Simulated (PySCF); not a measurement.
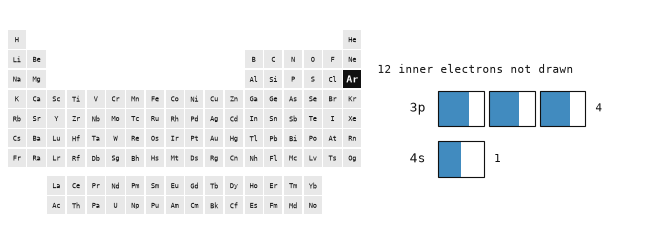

*Left, the place of argon in the periodic table; right, the outer shells of the nominal configuration: a box for each of the 2l + 1 orbitals, shaded by the share of the shell that is filled, with the electron count at the right.*

**Atomic calculation for Ar⁺**

System: Ar⁺, configuration 1s2 2s2 2p6 3s2 3p4 4s1, multiplicity 2.
Method: unrestricted revPBE, x2c-TZVPPall plus 1 even-tempered diffuse shell per l, spin-free X2C-1e, Gaussian nucleus (PySCF).

## The input
```python
from pyscf import gto, scf, dft, mp, cc
import basis_set_exchange as bse
mol = gto.M(atom="Ar 0 0 0", charge=1, spin=1, symmetry="D2h",
            basis=gto.basis.parse(bse.get_basis("x2c-TZVPPall", elements=["Ar"], fmt="nwchem", augment_diffuse=1)),
            nucmod="G")
mf = dft.UKS(mol, xc="PBE_R,PBE").sfx2c1e()
mf.irrep_nelec = {'Ag': (3, 4), 'B1u': (2, 1), 'B2u': (2, 2), 'B3u': (2, 1)}
mf.kernel()
```

The script is an equivalent of what the driver set up; the driver started from orbitals of its own, so the log can be shorter than this script's would be, and it computed the properties (radii, ⟨L²⟩, response) afterwards. It held the occupations shell by shell, which the script's counts by irreducible representation don't always enforce.

Hardware: 1 CPU thread, shared host.

## Output (extracts)
```
damping factor = 0
level_shift factor = 0
DIIS = <class 'pyscf.scf.diis.CDIIS'>
diis_start_cycle = 1
diis_space = 10
diis_damp = 0
SCF conv_tol = 1e-09
SCF conv_tol_grad = None
number electrons alpha = 9  beta = 8
XC functionals = PBE_R,PBE
    Y. Zhang and W. Yang.,  Phys. Rev. Lett. 80, 890 (1998)
    J. P. Perdew, K. Burke, and M. Ernzerhof.,  Phys. Rev. Lett. 77, 3865 (1996)
    J. P. Perdew, K. Burke, and M. Ernzerhof.,  Phys. Rev. Lett. 78, 1396 (1997)
cycle= 1 E= -528.070958981905  delta_E= -0.0109  |g|= 0.0194  |ddm|= 0.315
cycle= 2 E= -528.071415309648  delta_E= -0.000456  |g|= 0.005  |ddm|= 0.109
cycle= 3 E= -528.071565479771  delta_E= -0.00015  |g|= 0.00302  |ddm|= 0.0765
cycle= 4 E= -528.071633439242  delta_E= -6.8e-05  |g|= 0.00154  |ddm|= 0.0576
cycle= 5 E= -528.071656309968  delta_E= -2.29e-05  |g|= 0.000356  |ddm|= 0.0491
cycle= 6 E= -528.071657330339  delta_E= -1.02e-06  |g|= 3.23e-05  |ddm|= 0.0123
cycle= 7 E= -528.071657330942  delta_E= -6.03e-10  |g|= 5.38e-06  |ddm|= 0.000184
converged SCF energy = -528.071657330942  <S^2> = 1.7534064  2S+1 = 2.8308348
```

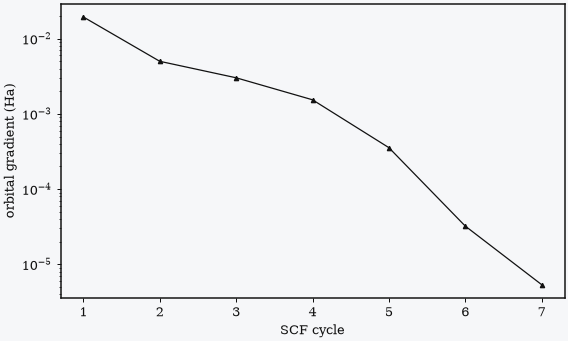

*Convergence: orbital gradient against the SCF cycle.*

The residual falls at every step. It goes from 0.019 to 5.4×10⁻⁶ in 7 steps.

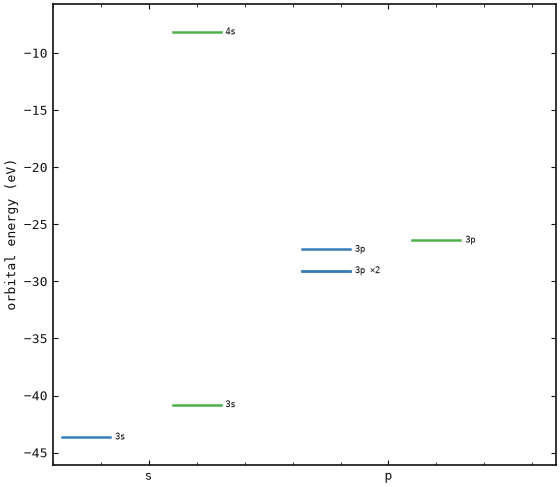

*Orbital energies of the mean field, from the top down to −43.6 eV, by angular momentum, α spin at the left of each column and β at the right; ×n counts the orbitals under one label. Empty levels that the record names by l alone aren't drawn.*

The highest filled orbital is 4s β at −8.16 eV, the lowest empty one p β at −25.6 eV.

## Key numbers

| quantity | value |
| --- | --- |
| outcome | converged |
| total energy | −528.071657 hartree |
| ⟨S²⟩ | 1.753 |
| ⟨L²⟩ | 2.30 |
| SCF iterations | 7 |

## Remarks

The driver held the occupations shell by shell, and empty p levels lie below the filled 4s. This is not the ground configuration of the species. ⟨S²⟩ is 1.75 where a pure state of this multiplicity has 0.75, so the determinant is spin-contaminated.
